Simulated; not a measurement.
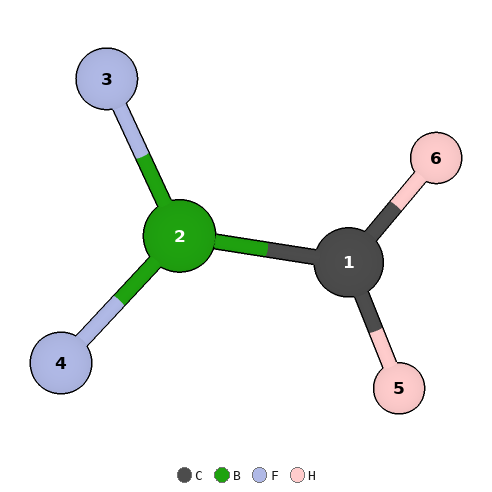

Atoms carry their numbers in the input. The species has charge −1 and is a spin singlet. Computed geometry: PBE-D4/def2-SVPD optimisation. No frequency run is at hand to confirm it as a minimum.

Estimate the angles B2–C1–H5, H5–C1–H6, C1–B2–F3, F3–B2–F4.

```
   angle  degrees
B2–C1–H5    122.6
H5–C1–H6    114.9
C1–B2–F3    125.8
F3–B2–F4    108.5
```

A run of the calculation behind this (6 atoms in its input) took 8 s (wall time) on 2 threads of Arm Neoverse V2. The host was shared with other jobs. The program was a development build.
